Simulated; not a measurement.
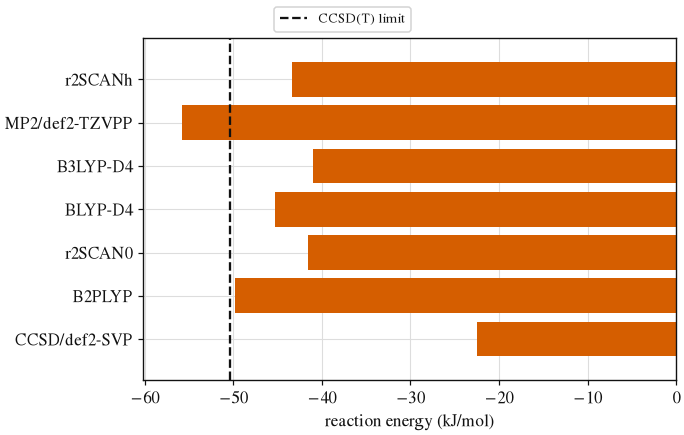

Electronic reaction energy of CH₄AlBrFN (C[NH][Al]([F])[Br]) + KH ([KH]) → CH₃K ([CH3][K]) + AlNH₂BrF ([NH2][Al]([F])[Br]) (SMILES in brackets) at several levels (functionals in def2-TZVPP unless a basis is named), isolated molecules at PBE0-D4 triple-zeta geometries, minima by their frequencies, no zero-point or thermal terms. The line is frozen-core CCSD(T) at the basis limit (MP2 extrapolated from triple and quadruple zeta, plus CCSD(T) less MP2 in a smaller set). B2PLYP holds a correlation term that converges slowly with the basis, so part of the distance to the limit is basis error. No dispersion term is added to r2SCANh, r2SCAN0 and B2PLYP. The distance of MP2/def2-TZVPP and CCSD/def2-SVP to the limit includes basis error. The limit lies 4.4 kJ/mol from CCSD(T)/def2-TZVPP, so the line itself is uncertain by a part of that.

What range do the values span, the line included?

Answer. From −55.8 kJ/mol (MP2/def2-TZVPP) to −22.5 kJ/mol (CCSD/def2-SVP).

Give the values.

Answer.
```tsv
level	kJ/mol	less CCSD(T) limit
r2SCANh	−43.4	6.9
MP2/def2-TZVPP	−55.8	−5.4
B3LYP-D4	−41.0	9.3
BLYP-D4	−45.3	5.1
r2SCAN0	−41.6	8.7
B2PLYP	−49.8	0.6
CCSD/def2-SVP	−22.5	27.8
CCSD(T) limit	−50.3	0.0
```

Caveats: no scalar relativity up to krypton; outer-core shells are correlated without core-valence functions, which makes the correlated values less sure; one conformer of each flexible molecule.
